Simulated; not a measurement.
# 4 H2O + 1 SH2 in a periodic box: molecular dynamics, part 2 of 3

Aim: see how the packed molecules move, order and perhaps react. The start is relaxed first. Runs: 300 steps of 0.5 fs under a Langevin thermostat at 1000 K; 400 steps of 0.5 fs at constant energy, with velocities drawn for 1000 K. The molecules were packed at random to 0.979 g/cm³.

DFT PBE, plane waves, PAW, scalar-relativistic, no spin polarisation. Earlier steps stand in the parts before.

### Step 6. What the atoms did

The trajectory, every 22 steps (energies from step 0); msd is the mean square displacement from the start, the centre of mass held:

```csv
time (fs),T (K),potential energy change (meV/atom),msd H (Å²),msd S (Å²),msd O (Å²)
0.0,933,0.0,0.000,0.000,0.000
11.0,654,49.6,0.102,0.005,0.021
22.0,679,89.4,0.251,0.014,0.076
33.0,843,80.3,0.342,0.040,0.141
44.0,871,89.1,0.391,0.075,0.205
55.0,879,60.3,0.549,0.146,0.271
66.0,810,92.7,0.752,0.235,0.333
77.0,883,76.1,0.774,0.338,0.372
88.0,1063,73.4,0.978,0.491,0.434
99.0,1283,80.3,1.160,0.648,0.514
110.0,1258,95.2,1.277,0.835,0.687
121.0,1198,99.8,1.522,0.968,0.887
132.0,964,130.8,1.980,0.998,1.022
143.0,1398,104.8,2.364,1.074,1.247
150.0,928,123.1,2.674,1.162,1.430
```

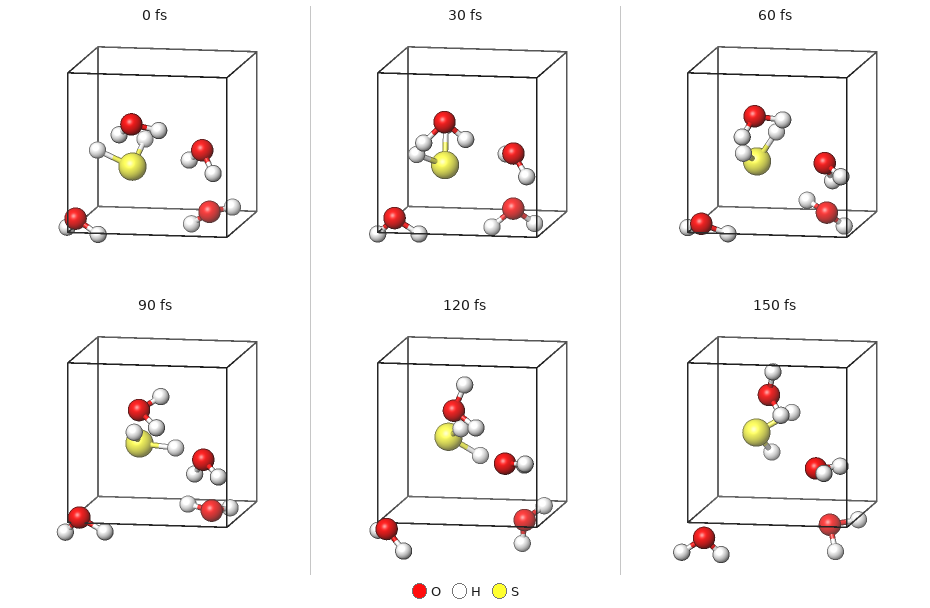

The system at six times, viewed slightly off an axis. Each atom of the cell is drawn once. Atoms are followed across the cell's faces. Sticks are the contacts of the first frame, kept unless stretched by 40 %.

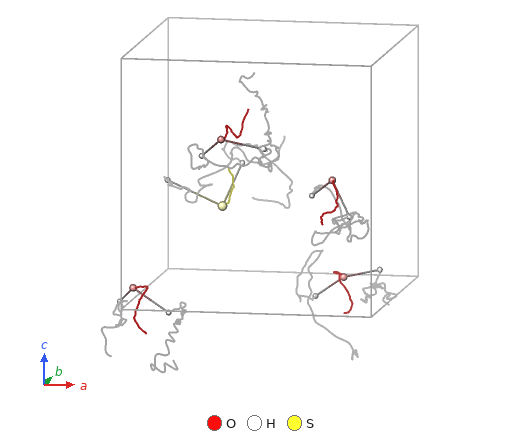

The track of every atom over the whole run, drawn from its starting place (pale balls).

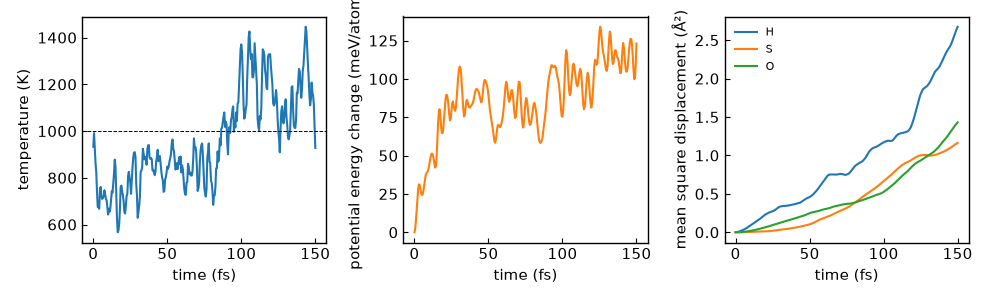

Time series of the run, each on its own scale. The dashed line is the set temperature.

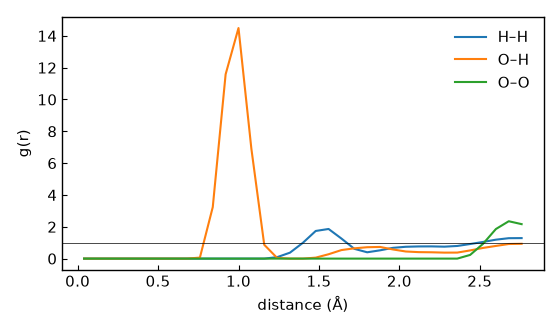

Pair distribution functions over the second half of the run, in bins of 0.08 Å, lightly smoothed, out to 2.8 Å.

First peaks of g(r) (not always the tallest), and, where a minimum follows, the mean number of second-named atoms round a first-named one up to the next minimum:

```csv
pair,peak (Å),height,minimum (Å),neighbours
H–H,1.56,1.9,1.80,0.9
O–H,1.00,14.5,1.32,2.0
```

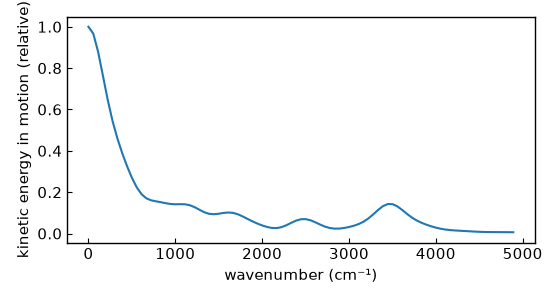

Power spectrum of the mass-weighted velocities; a run of 150 fs resolves no finer than about 440 cm⁻¹.

### Step 7. Frames from the trajectory

Extended XYZ, with forces in eV/Å:

```xyz
15
Lattice="5.646 0.000 0.000 0.000 5.646 0.000 0.000 0.000 5.646" Properties=species:S:1:pos:R:3:forces:R:3 pbc="T T T" time_fs=21.5 T=647 dE=1.3439
O     4.070    3.459    0.279    2.309    1.356   -0.177
H     4.726    4.147   -0.142   -1.984   -1.828    0.781
H     3.288    3.272   -0.245   -0.048    0.536   -0.689
O     2.042    0.838    3.638    0.273    1.169   -1.800
H     3.033    1.149    3.334   -2.455   -1.061    0.225
H     1.396    1.170    2.879    2.008   -0.755    2.057
O     4.353    1.575    2.602   -1.268    2.387   -1.603
H     3.779    2.414    2.314    1.343   -1.535    0.688
H     4.574    1.273    1.677    0.273   -0.186    0.786
O     0.270    0.629    0.293    1.023    0.553   -0.805
H     1.149    0.939   -0.146   -1.786   -0.739    0.354
H    -0.397    0.840   -0.392    0.448    0.172    0.068
S     1.514    3.583    1.709    0.146    0.137    0.442
H     1.333    4.359    2.813    0.307    0.140   -0.317
H     0.609    2.736    2.188   -0.590   -0.345   -0.010
15
Lattice="5.646 0.000 0.000 0.000 5.646 0.000 0.000 0.000 5.646" Properties=species:S:1:pos:R:3:forces:R:3 pbc="T T T" time_fs=43.0 T=890 dE=1.3858
O     4.137    3.329    0.266   -0.310   -1.535    1.440
H     4.707    3.787   -0.314    0.846    1.236   -1.205
H     3.203    3.442    0.060   -0.044    0.203   -0.178
O     2.056    1.067    3.783    2.600   -0.257   -0.458
H     2.950    0.792    3.303   -1.819    1.014    0.874
H     1.429    0.387    3.562   -0.700   -0.698   -0.659
O     4.466    1.426    2.435   -0.359    2.998   -0.906
H     4.317    2.397    2.002    0.162   -2.829    1.022
H     5.098    1.042    1.801    0.064   -0.420   -0.078
O     0.362    0.375    0.248   -1.421    0.705   -0.227
H     1.182    0.517   -0.259    0.191    0.430   -0.042
H    -0.295    1.040   -0.115    0.934   -0.682    0.080
S     1.597    3.701    1.727   -1.243   -1.335    0.831
H     1.997    4.026    3.004   -0.193   -0.640   -0.581
H     0.847    2.480    2.010    1.291    1.812    0.089
15
Lattice="5.646 0.000 0.000 0.000 5.646 0.000 0.000 0.000 5.646" Properties=species:S:1:pos:R:3:forces:R:3 pbc="T T T" time_fs=64.5 T=846 dE=1.2959
O     4.228    3.040    0.181    0.614    0.711   -0.520
H     4.845    3.689   -0.257   -0.855   -0.352    0.745
H     3.536    3.542    0.691    0.311   -0.142   -0.542
O     2.033    1.117    3.885    0.681    0.359   -0.922
H     2.877    1.563    3.645   -0.004   -0.327    0.533
H     1.940    0.559    3.084   -0.235   -0.275    0.364
O     4.478    1.315    2.205    0.268   -1.750    1.535
H     4.660    1.974    1.572   -0.508    2.623   -1.637
H     5.228    0.782    1.870   -0.174   -0.955    0.529
O     0.277    0.279    0.111   -0.515   -1.476    1.332
H     1.131    0.491   -0.238    1.344    0.326   -0.852
H    -0.282    0.954   -0.241   -0.933    1.025   -0.669
S     1.598    3.856    1.846    1.146   -0.025    0.871
H     2.545    3.402    2.769    0.286    1.476   -0.411
H     1.424    2.627    2.301   -1.425   -1.218   -0.356
15
Lattice="5.646 0.000 0.000 0.000 5.646 0.000 0.000 0.000 5.646" Properties=species:S:1:pos:R:3:forces:R:3 pbc="T T T" time_fs=85.5 T=968 dE=0.8827
O     4.361    3.015   -0.006    0.652   -0.534   -0.386
H     5.074    3.701   -0.094   -1.040   -0.007    0.307
H     3.495    3.359    0.252    0.046    0.846   -0.053
O     2.132    1.186    3.751    0.082    0.906    1.321
H     2.847    1.744    4.129   -0.526    0.308    0.139
H     2.716    0.649    3.235    0.602   -1.190   -1.325
O     4.470    1.224    2.065    0.193   -2.136    2.432
H     4.311    1.867    1.437   -1.241    3.222   -2.038
H     5.133    0.821    1.495    1.041   -1.259    0.117
O     0.246    0.183    0.045   -1.899    0.032   -0.393
H     1.087    0.185   -0.394    1.390    0.166   -0.688
H    -0.320    0.649   -0.625    0.500   -0.266    0.554
S     1.659    3.978    2.050    0.858   -0.284   -0.241
H     3.009    3.682    2.063   -0.748    0.197    0.229
H     1.358    2.735    2.501    0.090   -0.001    0.024
15
Lattice="5.646 0.000 0.000 0.000 5.646 0.000 0.000 0.000 5.646" Properties=species:S:1:pos:R:3:forces:R:3 pbc="T T T" time_fs=107.0 T=1330 dE=1.6288
O     4.458    3.219   -0.318   -1.442   -2.416   -0.226
H     4.900    4.036   -0.091    0.237    1.333   -0.223
H     3.590    3.338   -0.764    1.011    0.802    0.394
O     2.251    1.276    3.602   -1.975   -0.012    0.967
H     2.749    1.687    4.279    0.368    0.973    2.248
H     3.027    1.106    3.094    1.498   -1.213   -2.399
O     4.274    0.982    2.007   -0.632    1.352   -1.393
H     4.097    1.599    1.233    0.148   -0.212    1.197
H     4.915    0.412    1.585    0.918   -0.830    0.065
O     0.211   -0.092   -0.145    3.600   -0.916   -1.872
H     1.106   -0.163   -0.783   -3.027    0.196    2.008
H    -0.169    0.692   -0.528   -0.487    1.023   -0.556
S     1.618    4.084    2.170   -0.771   -0.991    1.187
H     2.782    4.323    1.544    0.350   -0.424    0.384
H     1.871    2.934    3.092    0.204    1.336   -1.780
15
Lattice="5.646 0.000 0.000 0.000 5.646 0.000 0.000 0.000 5.646" Properties=species:S:1:pos:R:3:forces:R:3 pbc="T T T" time_fs=128.5 T=1033 dE=1.6750
O     4.393    3.458   -0.566    1.775   -0.115    3.511
H     5.301    3.903   -0.255   -2.528   -0.655   -0.668
H     4.495    3.525   -1.477    0.035    0.128   -2.768
O     2.315    1.539    3.780   -2.198    0.691    0.662
H     2.420    1.389    4.720    0.017    0.050    0.611
H     3.119    1.288    3.386    2.159   -0.994   -1.266
O     4.226    0.893    1.885    1.683    1.303    0.477
H     4.843    1.714    1.926   -1.156   -1.997   -0.315
H     4.818    0.127    2.090   -0.242    0.736   -0.316
O     0.261   -0.152   -0.421    1.661   -0.061   -2.726
H     0.636   -0.347   -1.396   -0.385    0.472    2.507
H    -0.404    0.524   -0.627   -0.254    0.160    0.315
S     1.559    4.138    2.316    0.803   -1.131    0.262
H     2.457    4.799    1.586    0.003    0.325   -0.265
H     2.496    3.132    2.680   -1.372    1.089   -0.021
15
Lattice="5.646 0.000 0.000 0.000 5.646 0.000 0.000 0.000 5.646" Properties=species:S:1:pos:R:3:forces:R:3 pbc="T T T" time_fs=150.0 T=928 dE=1.8460
O     4.236    3.560   -0.659    3.263    1.058   -1.104
H     5.153    4.062   -0.535   -2.096   -1.117    0.240
H     4.508    3.162   -1.536   -0.927    0.045    1.047
O     2.410    1.755    4.171    0.983   -2.052    0.543
H     2.631    1.331    5.064   -0.290    1.067   -1.257
H     2.949    1.168    3.562   -0.506    0.864    0.298
O     4.285    0.685    1.804   -0.868   -0.086    0.398
H     5.027    1.287    1.806    0.498    0.606   -0.215
H     4.726   -0.169    1.780    0.216   -0.556   -0.144
O     0.443   -0.031   -0.656   -4.134   -1.844    4.358
H     0.993    0.258   -1.276    4.762    2.127   -4.124
H    -0.355   -0.004   -1.193   -0.908    0.058    0.153
S     1.499    4.222    2.411    1.906    1.116    0.134
H     1.857    5.236    1.567   -0.486   -0.428   -0.114
H     2.683    4.621    3.093   -1.413   -0.857   -0.212
```

Reading of run 1. Against a set 1000 K the second half averages 1101 K with a spread of 171 K (in equilibrium 15 atoms would scatter by about 211 K, over a far longer run). Over the second half H atoms stand 1.2 Å (root mean square) from where they began, and the farthest move is 2.7 Å.

### Step 8. Run 2

400 steps of 0.5 fs at constant energy, with velocities drawn for 1000 K, starting from the last frame of an earlier run, with new velocities.

File input.yaml:

```yaml
accuracy: low
crystal:
  lattice:
    - [5.646216, 0.0, 0.0]
    - [0.0, 5.646216, 0.0]
    - [0.0, 0.0, 5.646216]
  atoms:
    - { symbol: O, position: [0.750192, 0.63050783, -0.116788] }
    - { symbol: H, position: [0.91268374, 0.71944211, -0.09468101] }
    - { symbol: H, position: [0.79849981, 0.56005547, -0.27194519] }
    - { symbol: O, position: [0.42685915, 0.31082993, 0.73881861] }
    - { symbol: H, position: [0.46606526, 0.23566318, 0.89696012] }
    - { symbol: H, position: [0.52231148, 0.20688513, 0.63094309] }
    - { symbol: O, position: [0.75887403, 0.12136196, 0.31948901] }
    - { symbol: H, position: [0.89028958, 0.22798046, 0.31986814] }
    - { symbol: H, position: [0.83692365, -0.02987598, 0.31527346] }
    - { symbol: O, position: [0.07849625, -0.00548566, -0.11619095] }
    - { symbol: H, position: [0.17592441, 0.04569484, -0.22590944] }
    - { symbol: H, position: [-0.06291468, -0.00073977, -0.21134363] }
    - { symbol: S, position: [0.26551945, 0.74772497, 0.42704096] }
    - { symbol: H, position: [0.32890517, 0.9273508, 0.27751993] }
    - { symbol: H, position: [0.47521637, 0.81847226, 0.54781032] }
basis:
  ecutwfc: 420.0
kpoints:
  mp_grid: { grid: [1, 1, 1] }
hamiltonian:
  xc: pbe
scf:
  occupations: { method: fermi_dirac, width: 0.02 }
  lower_state_search: "off"
md:
  timestep: 0.5
  n_steps: 400
  ensemble: nve
  temperature: 1000.0
  initial_velocities: maxwell_boltzmann
  seed: 607692
```

Started as:

```
$ dft run input.yaml --threads 1 --pin off --max-ram 3072MiB --backend cpu --events-out ev --progress --plain --runs-dir out
```

The program printed (excerpt; [...] marks lines left out):

```text
Warning: md: disabling space-group detection — thermal motion breaks the input geometry's symmetry, so no spatial operation reduces the k-mesh or symmetrises the density; time reversal is kept, so that k and −k are solved as one point where they differ and the mesh holds both, and exact [...]
Warning: RAYON_NUM_THREADS=1 ignored (pool sized by the plan → 1); use --threads N
[...]
Pseudopotentials: kind: paw
Pseudopotential: O, paw, valence charge 6, recommended cutoff 420 eV (normal), O.paw
Pseudopotential: H, paw, valence charge 1, recommended cutoff 420 eV (normal), H.paw
[...]
md step     6: t =     3.00 fs  T =   927.0 K  F+E_penalty+E_count = -3330.33490892 eV  E_kin = 1.677570 eV  conserved = -3328.65733872 eV  (5 SCF iters)
[...]
md step     9: t =     4.50 fs  T =   813.0 K  F+E_penalty+E_count = -3330.12259878 eV  E_kin = 1.471203 eV  conserved = -3328.65139555 eV  (4 SCF iters)
[...]
md step    12: t =     6.00 fs  T =   837.0 K  F+E_penalty+E_count = -3330.16685975 eV  E_kin = 1.514687 eV  conserved = -3328.65217265 eV  (4 SCF iters)
md step    13: t =     6.50 fs  T =   887.6 K  F+E_penalty+E_count = -3330.26014416 eV  E_kin = 1.606212 eV  conserved = -3328.65393226 eV  (4 SCF iters)
```

### Step 9. The output, continued: dynamics from the last frame of the run before

The log, continued (excerpt; [...] marks lines left out):

```text
md step    14: t =     7.00 fs  T =   938.8 K  F+E_penalty+E_count = -3330.35453759 eV  E_kin = 1.698904 eV  conserved = -3328.65563310 eV  (4 SCF iters)
[...]
md step    27: t =    13.50 fs  T =  1049.0 K  F+E_penalty+E_count = -3330.55392284 eV  E_kin = 1.898276 eV  conserved = -3328.65564683 eV  (5 SCF iters)
[...]
  atom   4  O     -0.51619182     0.63165036     0.53848152
  atom   5  H      0.31067796    -0.29324755     0.24868372
  atom   6  H     -0.01571102    -0.75802804    -1.31304135
  atom   7  O      0.20416062     1.09450697    -0.03056403
  atom   8  H     -0.41975880    -0.09013672    -0.38780066
[...]
--- MD trajectory: 400 steps, t = 0.0 → 200.0 fs ---
  final state: T = 1284.7 K   F+E_penalty+E_count = -3330.98635451 eV   E_kin = 2.324853 eV
  conserved energy: peak-to-peak 2.101e-2 eV (1.401e-3 eV/atom) over 200.0 fs
```

It took 2.6 min on 1 thread of Intel Xeon 6975P-C (Granite Rapids), shared host; peak memory 0.45 GiB.

### Step 10. What the atoms did

The trajectory, every 21 steps (energies from step 0); msd is the mean square displacement from the start, the centre of mass held:

```csv
time (fs),T (K),potential energy change (meV/atom),total energy change (meV/atom),msd H (Å²),msd O (Å²),msd S (Å²)
0.0,1000,0.0,0.00,0.000,0.000,0.000
10.5,825,21.4,0.38,0.097,0.014,0.008
21.0,893,12.8,-0.10,0.302,0.047,0.029
31.5,838,19.4,-0.10,0.542,0.097,0.062
42.0,780,27.2,0.59,0.912,0.153,0.097
52.5,1037,-4.6,-0.14,1.259,0.219,0.132
63.0,938,7.7,0.26,1.602,0.297,0.169
73.5,886,13.9,0.06,1.784,0.405,0.196
84.0,950,5.5,-0.55,1.996,0.509,0.230
94.5,958,4.7,-0.35,1.912,0.610,0.251
105.0,972,3.2,-0.18,2.407,0.698,0.244
115.5,924,9.1,-0.10,2.765,0.792,0.256
126.0,860,16.8,-0.13,3.260,0.860,0.268
136.5,820,21.7,0.08,3.556,0.926,0.270
147.0,894,12.8,-0.04,3.883,0.982,0.281
157.5,1001,-0.4,-0.29,4.036,1.068,0.292
168.0,940,6.8,-0.39,4.293,1.155,0.318
178.5,696,36.8,0.12,4.379,1.257,0.339
189.0,939,7.0,-0.26,4.214,1.333,0.371
199.5,1346,-42.5,-0.78,3.920,1.416,0.403
200.0,1285,-35.0,-0.64,3.949,1.421,0.404
```

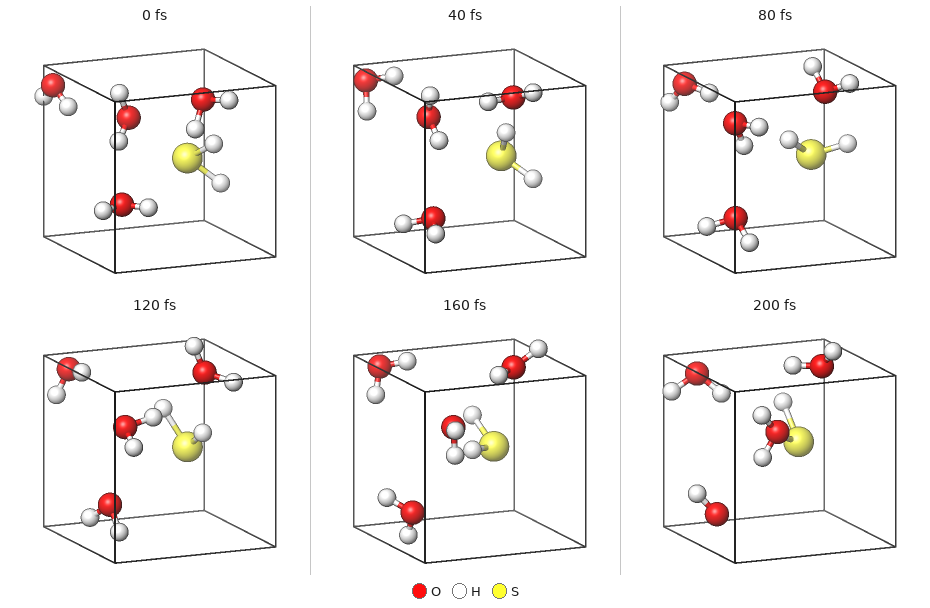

Six frames of the run, seen slightly off an axis. Each atom of the cell is drawn once. Atoms are followed across the cell's faces. Sticks are the contacts of the first frame, kept unless stretched by 40 %.

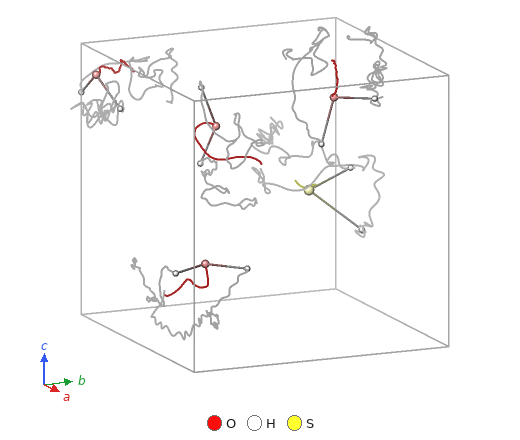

The track of every atom over the whole run, drawn from its starting place (pale balls).

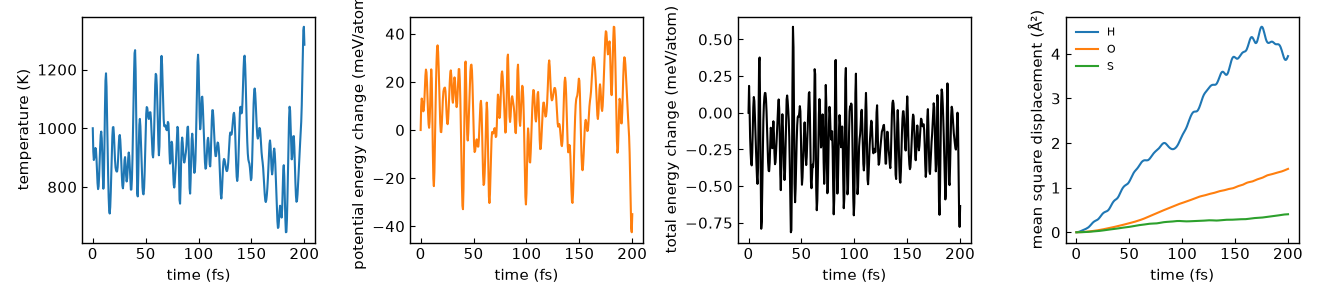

Time series of the run, each on its own scale.

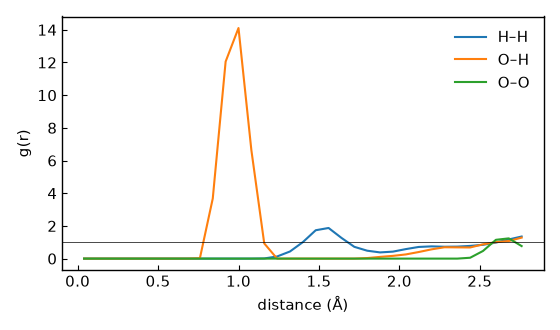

Pair distribution functions over the second half of the run, in bins of 0.08 Å, lightly smoothed, out to 2.8 Å.

First peaks of g(r) (not always the tallest), and, where a minimum follows, the mean number of second-named atoms round a first-named one up to the next minimum:

```csv
pair,peak (Å),height,minimum (Å),neighbours
H–H,1.56,1.9,1.88,1.0
O–H,1.00,14.1,1.24,2.0
```

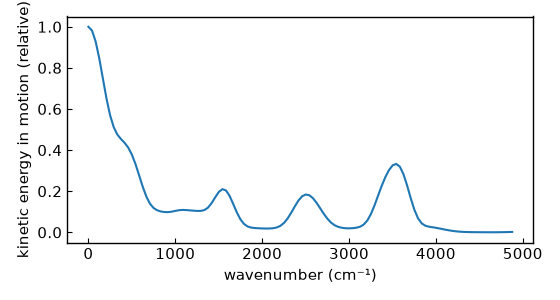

Power spectrum of the mass-weighted velocities; a run of 200 fs resolves no finer than about 330 cm⁻¹.

(Part 2 of 3 ends here.)
